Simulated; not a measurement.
# Ti2NOS MXene bilayer (like faces together) in a perpendicular field

What dipole does a perpendicular field induce in the Ti2NOS MXene bilayer (like faces together)? A positive field points along +c.

Method: plane-wave DFT, PBE-D3(BJ), built-in PAW.

## 1. The structure

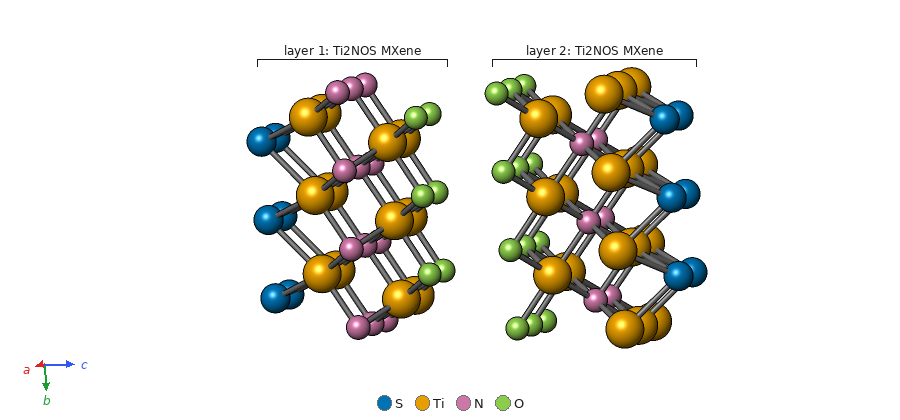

The cell as given, from the side, with the c axis across the page (sulfur blue, titanium orange, nitrogen pink, oxygen green). 2×3×1 cells are drawn. Bonds to atoms that aren't drawn are left out. Some periodic images of atoms are drawn too.

The cell holds 10 atoms: 2 S, 4 Ti, 2 N and 2 O. Cell: a = 3.029 Å, b = 3.029 Å, c = 58.151 Å, α = 90.0°, β = 90.0°, γ = 120.0°. Regions: layer 1: Ti2NOS MXene, 5 atoms (1 S, 2 Ti, 1 N and 1 O); layer 2: Ti2NOS MXene, 5 atoms (1 S, 2 Ti, 1 N and 1 O). Vacuum lies along c.

Structure file:

```cif
data_structure
_symmetry_space_group_name_H-M 'P 1'
_symmetry_Int_Tables_number 1
_cell_length_a 3.0287
_cell_length_b 3.0287
_cell_length_c 58.1513
_cell_angle_alpha 90.000
_cell_angle_beta 90.000
_cell_angle_gamma 120.000
_cell_volume 461.97
loop_
_atom_site_label
_atom_site_type_symbol
_atom_site_fract_x
_atom_site_fract_y
_atom_site_fract_z
_atom_site_occupancy
S1 S 0.33333 0.66667 0.38348 1
Ti2 Ti 0.66667 0.33333 0.41397 1
N3 N 0.00000 0.00000 0.43452 1
Ti4 Ti 0.33333 0.66667 0.45507 1
O5 O 0.66667 0.33333 0.47507 1
S6 S 0.66667 0.33333 0.61652 1
Ti7 Ti 0.00000 0.00000 0.58603 1
N8 N 0.33333 0.66667 0.56548 1
Ti9 Ti 0.66667 0.33333 0.54493 1
O10 O 0.00000 0.00000 0.52493 1
```

## 2. Relaxing the slab

The starting cell is a guess, so the in-plane lattice and the atoms are relaxed first, with the slab cut off from its images along the normal.

Input file input.yaml:

```yaml
crystal:
  lattice:
    - [3.02874, 0.0, 0.0]
    - [-1.51437, 2.6229657815, 0.0]
    - [0.0, 0.0, 58.151293513]
  atoms:
    - { symbol: S, position: [0.3333333333, 0.6666666667, 0.3834824413] }
    - { symbol: Ti, position: [0.6666666667, 0.3333333333, 0.4139661308], spin: 1.0 }
    - { symbol: "N", position: [0.0, 0.0, 0.4345170084] }
    - { symbol: Ti, position: [0.3333333333, 0.6666666667, 0.4550678859], spin: 1.0 }
    - { symbol: O, position: [0.6666666667, 0.3333333333, 0.475065043] }
    - { symbol: S, position: [0.6666666667, 0.3333333333, 0.6165175587] }
    - { symbol: Ti, position: [0.0, 0.0, 0.5860338692], spin: 1.0 }
    - { symbol: "N", position: [0.3333333333, 0.6666666667, 0.5654829916] }
    - { symbol: Ti, position: [0.6666666667, 0.3333333333, 0.5449321141], spin: 1.0 }
    - { symbol: O, position: [0.0, 0.0, 0.524934957] }
  periodic: [true, true, false]
magnetization:
  spin_polarized: true
kpoints:
  mp_grid: { grid: [12, 12, 1] }
hamiltonian:
  xc: pbe
  dispersion: d3bj
scf:
  occupations: { method: fermi_dirac, width: 0.05 }
  convergence: { dr2_threshold: 1.0e-09 }
relax:
  f_tol: 0.004
  max_steps: 90
  cell: {}
output:
  write_potential: true
  write_density: true
  volumetric_format: npy
```

The run is started by

```bash
$ dft run input.yaml --threads 4 --pin off --max-ram 12288MiB --backend cpu --events-out ev --progress --plain --runs-dir out
```

Numbers of over 12 decimals in the logs are rounded to 6 here.

The log of the run:

```text
Warning: relax.cell: scf.convergence.dr2_threshold = 1e-9 eV is looser than the 1.80289514878e-10 eV advised for a relaxation that steers and ends on the stress (1e-10 eV for each atom of the cell: 10, times the square of relax.cell.stress_2d_tol = 0.05 N/m over 23.6 Å (the atoms' height at the walk's start and 5 Å past either face), 2.123e-2 GPa, over a crystal's default 0.05). What an SCF threshold leaves in a stress goes as its square root, and in the free energy as the threshold itself, and one threshold admits the most on a small cell: [figures from the program's tests cut] Set scf.convergence.dr2_threshold to 1.80289514878e-10 eV or tighter. [rest of the remark cut]
Engine: dft, aarch64-unknown-linux-gnu
Pseudopotentials: kind: paw
Pseudopotential: S, paw, valence charge 6, recommended cutoff 420 eV (normal), S.paw
Pseudopotential: Ti, paw, valence charge 12, recommended cutoff 420 eV (normal), Ti.paw
Pseudopotential: N, paw, valence charge 5, recommended cutoff 420 eV (normal), N.paw
Pseudopotential: O, paw, valence charge 6, recommended cutoff 420 eV (normal), O.paw
Functional definition: PBE
  parameter kappa = 0.804
  parameter beta = 0.066725
  exchange = pbe_x(kappa = kappa, mu = beta*pi^2/3)
  correlation = pbe_c(beta = beta)
Crystal: 10 atoms, lattice volume = 461.970 Å³
Basis set: ecut = 420 eV, 8919 PW (Γ), exchange–correlation on 48×48×800 points (8 copies of the dense FFT grid, shifted against one another)
Bands: 53, of which v1, the nominal top of the filled ones, is band 41 counted from 1 (40 counted from 0)
Symmetry: 6 space group operations
Space group: P3m1 (ITA 156), of the structure as read, at distance tolerance 7.7e-5 Å
Magnetic group: BNS 156.49 (UNI 1279), of the structure as read, at distance tolerance 7.7e-5 Å
k-points: 19 of 144 (time reversal used)
Non-local potential: S, projectors of the file, l = 0: 2, l = 1: 2, l = 2: 2
Non-local potential: Ti, projectors of the file, l = 0: 3, l = 1: 2, l = 2: 3, l = 3: 1
Non-local potential: N, projectors of the file, l = 0: 2, l = 1: 2, l = 2: 1
Non-local potential: O, projectors of the file, l = 0: 2, l = 1: 2, l = 2: 1
PAW form: soft (Blöchl's): semilocal exchange-correlation on the pseudo side does not see the compensation charge
PAW one-centre angular grid: S, 110 points (default); XC on 64 Gauss nodes
PAW one-centre angular grid: Ti, 590 points (default); XC on 64 Gauss nodes
PAW one-centre angular grid: N, 110 points (default); XC on 64 Gauss nodes
PAW one-centre angular grid: O, 110 points (default); XC on 64 Gauss nodes
Initial density: superposition of atomic densities (neutral atoms: chi_scale 0, normalization atom)
Starting moments: Σ|m| = 4 μB on 4 of 10 sites
Initial wavefunctions: pseudopotential atomic-orbital guess
Functional: x = pbe(κ = 0.804, μ = 0.219515), c = pbe(β = 0.066725)
SCF iter   1: F=—  HF=-13731.018866 eV  |F-HF|=—  |Δ(HF+E_count)|=         —  Δρ=4.65e-2 (↑4.65e-2 ↓3.68e-2)  dr2=4.89e1  dr2_m=7.42e-1  M=1.773 μB ∫|m|=1.957 μB  β_m=0.30  ethr=3.10e-3  ⟨swp⟩=11.2  Hψ=12034  notcnv=0  defer=2
Mixer restart at iter 1: flushing history
preconditioner: auto → LDOS  [metal: Δε(μ)=0.021 eV  Ē_g=9.927 eV  σ=0.050 eV  W_gap=0.10  n_scr=36 (ndim 8)  ℏωp=12.2 eV  f_vac=0.703  D(μ)=3.37/eV (n_scr^D=20)]
spin=Collinear: LDOS preconditioning applied to the charge; magnetization (m = ρ↑ − ρ↓) channel mixes plain (no charge-response kernel on spin).
SCF iter   2: F=—  HF=-13722.562496 eV  |F-HF|=—  |Δ(HF+E_count)|=    8.46e0  Δρ=2.19e-2 (↑2.19e-2 ↓1.42e-2)  dr2=7.30e0  dr2_m=4.27e-1  M=1.380 μB ∫|m|=1.755 μB  β_m=0.40  ethr=3.10e-3  ⟨swp⟩=6.0  Hψ=6526  notcnv=0  defer=114
SCF iter   3: F=—  HF=-13721.123443 eV  |F-HF|=—  |Δ(HF+E_count)|=    1.44e0  Δρ=8.65e-3 (↑8.65e-3 ↓8.42e-3)  dr2=6.84e-1  dr2_m=1.51e-1  M=0.991 μB ∫|m|=1.426 μB  β_m=0.65  ethr=3.10e-3  ⟨swp⟩=4.5  Hψ=5087  notcnv=0  defer=118
SCF iter   4: F=—  HF=-13721.481019 eV  |F-HF|=—  |Δ(HF+E_count)|=   3.58e-1  Δρ=5.75e-3 (↑5.75e-3 ↓2.42e-3)  dr2=3.58e-1  dr2_m=3.52e-2  M=0.730 μB ∫|m|=0.964 μB  β_m=0.64  ethr=8.34e-4  ⟨swp⟩=3.8  Hψ=4449  notcnv=0  defer=114
SCF iter   5: F=—  HF=-13721.483064 eV  |F-HF|=—  |Δ(HF+E_count)|=   2.04e-3  Δρ=2.23e-3 (↑2.23e-3 ↓1.19e-3)  dr2=2.72e-2  dr2_m=1.07e-2  M=0.513 μB ∫|m|=0.668 μB  β_m=0.82  ethr=4.37e-4  ⟨swp⟩=3.1  Hψ=3800  notcnv=0  defer=114
SCF iter   6: F=—  HF=-13721.521873 eV  |F-HF|=—  |Δ(HF+E_count)|=         —  Δρ=2.11e-3 (↑1.37e-3 ↓2.11e-3)  dr2=6.78e-3  dr2_m=1.20e-2  M=0.159 μB ∫|m|=0.246 μB  β_m=0.82  ethr=3.31e-5  ⟨swp⟩=3.2  Hψ=4935  notcnv=0  defer=108
SCF iter   7: F=—  HF=-13721.520636 eV  |F-HF|=—  |Δ(HF+E_count)|=   1.24e-3  Δρ=7.48e-4 (↑5.87e-4 ↓7.48e-4)  dr2=2.00e-3  dr2_m=1.73e-3  M=0.069 μB ∫|m|=0.110 μB  β_m=0.91  ethr=8.27e-6  ⟨swp⟩=3.4  Hψ=4988  notcnv=0  defer=96
SCF iter   8: F=—  HF=-13721.521607 eV  |F-HF|=—  |Δ(HF+E_count)|=   9.71e-4  Δρ=2.74e-4 (↑2.74e-4 ↓2.51e-4)  dr2=1.09e-3  dr2_m=1.51e-4  M=0.020 μB ∫|m|=0.033 μB  β_m=0.80  ethr=2.44e-6  ⟨swp⟩=4.0  Hψ=5244  notcnv=0  defer=96
SCF iter   9: F=—  HF=-13721.521468 eV  |F-HF|=—  |Δ(HF+E_count)|=   1.39e-4  Δρ=6.33e-5 (↑6.33e-5 ↓6.21e-5)  dr2=4.56e-5  dr2_m=1.14e-5  M=0.005 μB ∫|m|=0.010 μB  β_m=0.76  ethr=1.33e-6  ⟨swp⟩=2.8  Hψ=3079  notcnv=0  defer=92
SCF iter  10: F=—  HF=-13721.521493 eV  |F-HF|=—  |Δ(HF+E_count)|=   2.46e-5  Δρ=2.33e-5 (↑2.33e-5 ↓1.78e-5)  dr2=1.89e-6  dr2_m=1.56e-6  M=0.001 μB ∫|m|=0.004 μB  β_m=0.85  ethr=5.56e-8  ⟨swp⟩=3.9  Hψ=4972  notcnv=0  defer=92
SCF iter  11: F=—  HF=-13721.521494 eV  |F-HF|=—  |Δ(HF+E_count)|=   1.81e-6  Δρ=5.67e-6 (↑4.28e-6 ↓5.67e-6)  dr2=2.38e-7  dr2_m=5.36e-8  M=0.000 μB ∫|m|=0.001 μB  β_m=0.83  ethr=2.31e-9  ⟨swp⟩=3.5  Hψ=4659  notcnv=0  defer=92
SCF iter  12: F=—  HF=-13721.521495 eV  |F-HF|=—  |Δ(HF+E_count)|=   2.12e-7  Δρ=2.58e-6 (↑2.58e-6 ↓1.55e-6)  dr2=3.10e-8  dr2_m=1.32e-8  M=0.000 μB ∫|m|=0.000 μB  β_m=0.82  ethr=2.91e-10  ⟨swp⟩=3.0  Hψ=4134  notcnv=0  defer=92
SCF iter  13: F=—  HF=-13721.521495 eV  |F-HF|=—  |Δ(HF+E_count)|=   4.43e-8  Δρ=5.61e-7 (↑4.99e-7 ↓5.61e-7)  dr2=1.66e-9  dr2_m=8.93e-10  M=0.000 μB ∫|m|=0.000 μB  β_m=0.87  ethr=3.78e-11  ⟨swp⟩=3.5  Hψ=4550  notcnv=0  defer=92
SCF iter  14: F=—  HF=-13721.521495 eV  |F-HF|=—  |Δ(HF+E_count)|=   1.63e-8  Δρ=2.08e-7 (↑2.08e-7 ↓1.60e-7)  dr2=1.28e-10  dr2_m=1.16e-10  M=-0.000 μB ∫|m|=0.000 μB  β_m=0.94  ethr=2.03e-12  ⟨swp⟩=3.3  Hψ=4420  notcnv=0  defer=92
[...]
iter 1 solved again at ethr=1.06e-7 eV; its pass at ethr=3.10e-3 eV (dr2=8.70e-5 eV) is discarded
SCF iter   1: F=—  HF=-13722.795388 eV  |F-HF|=—  |Δ(HF+E_count)|=         —  Δρ=4.89e-6 (↑4.89e-6 ↓4.89e-6)  dr2=1.86e-8  dr2_m=3.53e-12  M=-0.000 μB ∫|m|=0.000 μB  β_m=0.65  ethr=1.06e-7  ⟨swp⟩=7.3  Hψ=22806  notcnv=0
eigensolver tolerance schedule: the retry pair's looser diagonalisation over-reported the residual by 4674.50 of it (diagonalisation noise at 0.19 of the residual, at the tolerance the schedule requests for it); recorded, not acted on — ethr = c·dr2/N_el stays at c = 1.0e-1
spin=Collinear: Resta preconditioning applied to the charge; magnetization (m = ρ↑ − ρ↓) channel mixes plain (no charge-response kernel on spin).
SCF iter   2: F=—  HF=-13722.795462 eV  |F-HF|=—  |Δ(HF+E_count)|=   7.39e-5  Δρ=1.90e-6 (↑1.90e-6 ↓1.89e-6)  dr2=7.45e-8  dr2_m=1.08e-12  M=-0.000 μB ∫|m|=0.000 μB  β_m=0.30  ethr=2.27e-11  ⟨swp⟩=6.5  Hψ=8332  notcnv=0
SCF iter   3: F=—  HF=-13722.795441 eV  |F-HF|=—  |Δ(HF+E_count)|=   2.12e-5  Δρ=2.37e-6 (↑2.37e-6 ↓2.36e-6)  dr2=2.51e-7  dr2_m=1.37e-12  M=-0.000 μB ∫|m|=0.000 μB  β_m=0.21  ethr=2.27e-11  ⟨swp⟩=2.5  Hψ=2828  notcnv=0  recentre
SCF iter   4: F=—  HF=-13722.795457 eV  |F-HF|=—  |Δ(HF+E_count)|=   1.63e-5  Δρ=1.88e-6 (↑1.88e-6 ↓1.88e-6)  dr2=1.36e-8  dr2_m=1.03e-12  M=-0.000 μB ∫|m|=0.000 μB  β_m=0.34  ethr=2.27e-11  ⟨swp⟩=2.1  Hψ=2334  notcnv=0
SCF iter   5: F=—  HF=-13722.795500 eV  |F-HF|=—  |Δ(HF+E_count)|=   4.27e-5  Δρ=4.37e-7 (↑4.28e-7 ↓4.37e-7)  dr2=5.41e-9  dr2_m=2.34e-13  M=-0.000 μB ∫|m|=0.000 μB  β_m=0.31  ethr=1.66e-11  ⟨swp⟩=3.7  Hψ=3681  notcnv=0
SCF iter   6: F=—  HF=-13722.795503 eV  |F-HF|=—  |Δ(HF+E_count)|=   2.83e-6  Δρ=2.42e-7 (↑2.37e-7 ↓2.42e-7)  dr2=8.94e-10  dr2_m=6.50e-14  M=-0.000 μB ∫|m|=0.000 μB  β_m=0.34  ethr=6.60e-12  ⟨swp⟩=2.6  Hψ=2547  notcnv=0
SCF iter   7: F=-13722.795504 eV  HF=-13722.795504 eV  |F-HF|=1.17e-7  |Δ(HF+E_count)|=   1.27e-6  Δρ=6.22e-8 (↑5.79e-8 ↓6.22e-8)  dr2=2.75e-10  dr2_m=7.32e-14  M=-0.000 μB ∫|m|=0.000 μB  ethr=1.09e-12  ⟨swp⟩=12.7  Hψ=15756  notcnv=0
the starting moments were not kept: the SCF closed with an absolute magnetisation of 9.7e-7 μB, where they sum to 4 μB in size (4 sites). That is at most 0.1 of that sum. Measured as dr2_m measures the in/out step, that magnetisation stands 7.1e-14 eV from none, at or under the dr2_threshold of 1.0e-9 eV: it is no larger than a step whose dr2_m would equal this threshold.
SCF 11 converged in 7 iterations: F = -13722.795504 eV  dr2 = 2.75e-10
relax step  11: F+E_penalty+E_count = -13722.79550421 eV  Δ(F+E_penalty+E_count) = -5.363e-5 eV  max|allowed force component| = 1.831e-3 eV/Å  Δτ_max = 0.0000 Å  P = +0.027 N/m  Ω = 469.751 Å³  fix = [c, alpha, beta]  reactions: c +0.000 N/m  stress off target by 2.70e-2 N/m on what of the cell is left free  SCF on the basis re-selected at this cell (its energy is not comparable with the rows above)  (7 SCF iters)
basis re-selected at this cell: Δ(F+E_penalty+E_count) = -5.363e-5 eV, ΔP = +0.001 N/m vs the last step (what re-selecting the basis moved, of the pressure what is left beyond the Pulay correction that the steps carried, after the strain that the cell walked since its last selection, with what the two solves' SCF thresholds leave and, on support functions, any second-order correction that the steps lacked; it is no m [...]
WARN: The output density's exchange-correlation potential varies sharply where the density is thin. Do not read a vacuum level from v_tot or v_xc, or from such a field of the output density. On a cell that repeats whose density bears no net charge and no dipole along the vacuum's axis use v_es (v_loc + v_h of the components); under efield.dipole_correction with no amplitude use v_es + v_field, which holds any externa [...]
SCF converged after 7 iterations
Magnetization: -0.0000 μB (41.0000 up, 41.0000 down)
Absolute magnetization: 0.0000 μB (∫|ρ↑−ρ↓|, with the PAW one-centre terms)
Spin contamination: 0.0000 ħ² per cell (⟨S²⟩ above its minimum at these occupations)
Per-site moments (μB) at R_I (Å): [(3.613638100689547e-8, 0.976065), (-7.298201095723162e-8, 0.879431), (6.952511442173238e-8, 0.879431), (-1.2767740752908881e-7, 0.818374), (3.6981005138212117e-8, 0.818374), (4.255121747843377e-8, 0.975961), (-8.198349467495661e-8, 0.879651), (7.384970059011146e-8, 0.879651), (-1.181769607791472e-7, 0.816308), (2.3459907899309154e-8, 0.816308)]
Free energy (F): -13722.795504 eV
Harris-Foulkes:  -13722.795504 eV  (|F-HF|=1.17e-7)
Internal energy: -13722.764315 eV  (E = F + TS)
E sigma→0 (E₀):  -13722.779910 eV
Entropy (-TS):   -0.031189 eV (-3.119 meV/atom)
Fermi energy:    -5.609865 eV
--- Per-component energies (eV) ---
  E_band       = -2075.368469
  E_kinetic    = 1924.750181
  E_local      = -766576.083258  (includes V_loc(G=0)·N_el)
  E_nonlocal   = 265.622364
  E_hartree    = 382059.809456
  E_xc         = -859.668185
  E_vxc        = -1014.382219  (∫ρ·V_xc dr)
  E_paw        = -5956.508667  (= ΣΔE_a)
  E_vpaw       = -794.908498  (= ΣTr[D̂ρ^β])
  E_aug_tail   = 0.005540  (compensation charges beyond the density's cutoff)
  E_ewald      = 375422.661998
  E_disp       = -3.353744  (pairwise vdW)
  E_smearing   = -0.031189  (= −TS)
  E_closure    = -0.000000  (closes the sum)
  Σ components = -13722.795504   (vs F -13722.795504, Δ=0.00e0)
--- Forces (eV/Å), atoms counted from 1 ---
  atom   1  S      0.00000000     0.00000000    -0.00015217
  atom   2  Ti    -0.00000000    -0.00000000    -0.00124913
  atom   3  N     -0.00000000    -0.00000000     0.00058286
  atom   4  Ti    -0.00000000    -0.00000000     0.00183114
  atom   5  O     -0.00000000    -0.00000000    -0.00104236
  atom   6  S     -0.00000000     0.00000000     0.00065651
  atom   7  Ti    -0.00000000    -0.00000000    -0.00080752
  atom   8  N     -0.00000000    -0.00000000     0.00053878
  atom   9  Ti    -0.00000000    -0.00000000    -0.00100985
  atom  10  O     -0.00000000    -0.00000000     0.00064920
  max |Σ_I F_I| component: 2.53e-6 eV/Å
--- 2D stress c σ (N/m, compression-positive) ---
        0.027017      -0.000000      -0.000000
       -0.000000       0.027017       0.000000
       -0.000000       0.000000       0.000000
  P = ½ c Tr σ = 0.0270 N/m
--- Band table (eV; the first three rows and the last of 38) ---
  k-point 0 ↑: bands = [... 37 lower, -5.6751, -5.6630, -5.6630, -5.5090, -5.5090, -5.5010, -5.5010, -5.1128, ... 8 higher]
  k-point 1 ↑: bands = [... 37 lower, -6.3393, -6.0852, -6.0753, -5.4479, -5.4312, -5.0841, -5.0672, -4.8239, ... 8 higher]
  k-point 2 ↑: bands = [... 37 lower, -7.0494, -6.4178, -6.4144, -5.7295, -5.7167, -4.8197, -4.8020, -4.4740, ... 8 higher]
  k-point 18 ↓: bands = [... 37 lower, -9.1131, -8.3604, -8.3598, -4.8240, -4.8130, -4.7990, -4.7789, -4.0112, ... 8 higher]
  the weakly bound empty levels are not read free of the cell's end (no_gap_told)
--- Relaxed structure (9 steps of the walk, 9 accepted, 2 SCFs on fresh bases) ---
  F+E_penalty+E_count = -13722.79550421 eV   max|allowed force component| = 1.831e-3 eV/Å   (the final SCF, on the basis selected at the relaxed cell)
  cell:  # Å, volume = 469.7512 Å³
    - [3.054140, 9.399897602894853e-19, 0]
    - [-1.527070, 2.644963, 0]
    - [0, 0, 58.151293513]
  atoms:
    - { symbol: S, position: [0.333333, 0.666667, 0.394438] }
    - { symbol: Ti, position: [0.666667, 0.333333, 0.421573] }
    - { symbol: N, position: [-1.2319023673680942e-17, -2.22044604925887e-17, 0.442180] }
    - { symbol: Ti, position: [0.333333, 0.666667, 0.463450] }
    - { symbol: O, position: [0.666667, 0.333333, 0.479086] }
    - { symbol: S, position: [0.666667, 0.333333, 0.605553] }
    - { symbol: Ti, position: [-2.316951579421004e-17, -2.2204460492581984e-17, 0.578426] }
    - { symbol: N, position: [0.333333, 0.666667, 0.557802] }
    - { symbol: Ti, position: [0.666667, 0.333333, 0.536470] }
    - { symbol: O, position: [-2.0543264604583984e-17, -2.2204460492583362e-17, 0.521023] }
```

Run time: 8.2 min. Hardware: 4 threads of Arm Neoverse V1, shared host; peak memory 1.5 GiB.

Step by step:

| step | energy less that of the first step (eV) | largest force component (eV/Å) | volume (Å³) |
| --- | --- | --- | --- |
| 1 | 0.0000 | 3.4048 | 461.97 |
| 2 | -1.1133 | 1.1235 | 471.63 |
| 3 | -1.1967 | 0.4529 | 463.95 |
| 4 | -1.2569 | 0.1640 | 468.05 |
| 5 | -1.2612 | 0.1860 | 469.29 |
| 6 | -1.2684 | 0.0653 | 469.78 |
| 7 | -1.2692 | 0.0096 | 469.67 |
| 8 | -1.2693 | 0.0028 | 469.64 |
| 9* | -1.2740 | 0.0027 | 469.64 |
| 10 | -1.2740 | 0.0018 | 469.75 |
| 11* | -1.2740 | 0.0018 | 469.75 |

Relaxation steps marked * repeat the geometry before them on a plane-wave basis chosen anew for their cell, so energy and pressure can jump there.

Forces are held to the 6 operations that the run works with; a distortion that breaks them can't arise in this run.

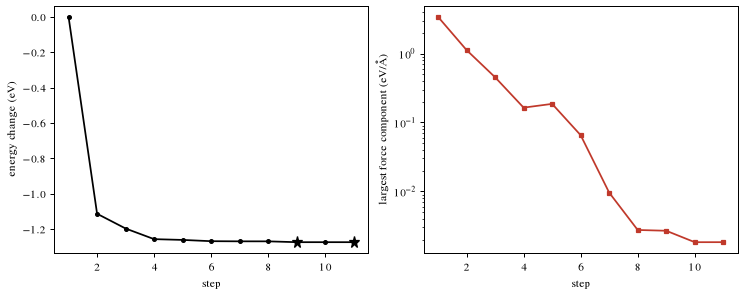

Energy and largest force along the relaxation. Stars mark steps on a basis chosen anew.

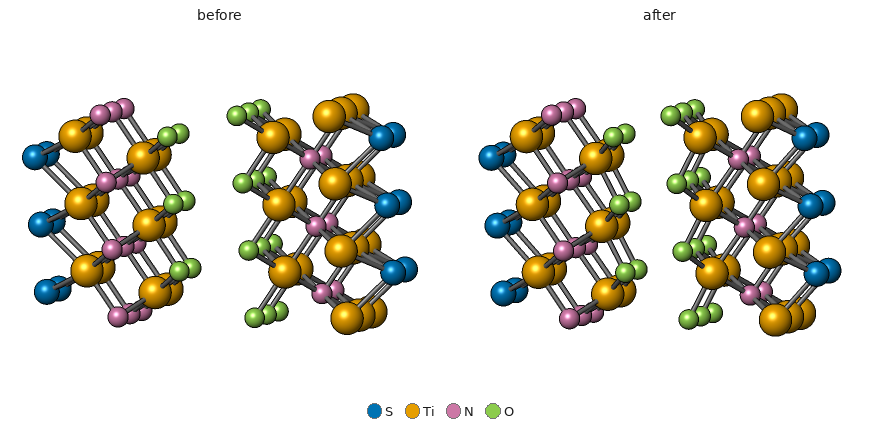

The structure before and after the relaxation, drawn at the same scale. Bonds to atoms that aren't drawn are left out.

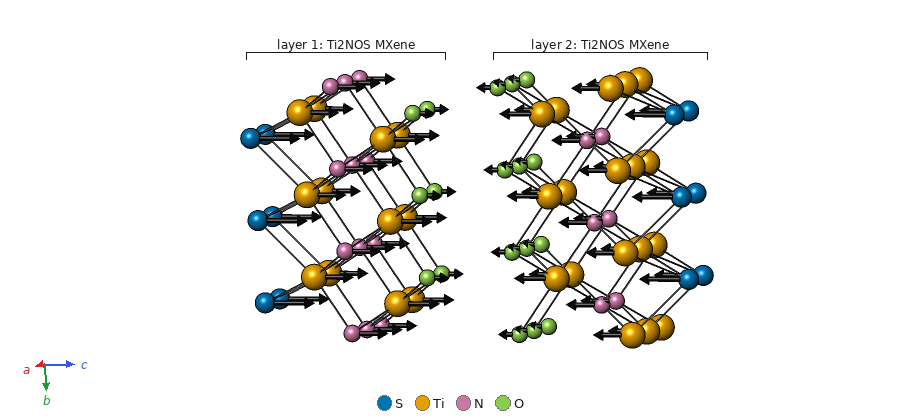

Displacements in the relaxation, exaggerated, measured against the changing cell; the longest in the cell stands for 0.64 Å. Bonds to atoms that aren't drawn are left out. 2×3×1 cells are drawn. Some periodic images of atoms are drawn too.

| cell as run | before | after | change |
| --- | --- | --- | --- |
| a (Å) | 3.029 | 3.054 | +0.8 % |
| b (Å) | 3.029 | 3.054 | +0.8 % |

The atoms that moved most (Å, along periodic axes as changes of fractional coordinates times the final cell, across vacuum about the mean position):

| atom | dx | dy | dz | length |
| --- | --- | --- | --- | --- |
| S6 | 0.000 | 0.000 | -0.638 | 0.638 |
| S1 | 0.000 | 0.000 | 0.637 | 0.637 |
| Ti9 | 0.000 | 0.000 | -0.492 | 0.492 |
| Ti4 | 0.000 | 0.000 | 0.487 | 0.487 |
| N8 | 0.000 | 0.000 | -0.447 | 0.447 |
| N3 | 0.000 | 0.000 | 0.446 | 0.446 |
| Ti7 | 0.000 | 0.000 | -0.442 | 0.442 |
| Ti2 | 0.000 | 0.000 | 0.442 | 0.442 |

Numbers from this step:

```yaml
energy_at_zero_smearing: -13722.7799 eV
```

The lattice constant a goes from 3.029 to 3.054 Å.

[end of part 1 of 4]

[Logs are printed without paths, hosts, clocks, repeated set-up lines and the standing remarks that a program may print on its own settings, such as how far it seeks lower states.]

[Hosts, paths, dates, database ids (printed as entryN), source tags and the programs' standing remarks are cut or masked in the printed files.]

[Maps of the electrostatic potential energy from the program leave out the sawtooth potential of an applied field or a dipole correction, so their vacuum need not be flat; planar profiles and work functions include it.]
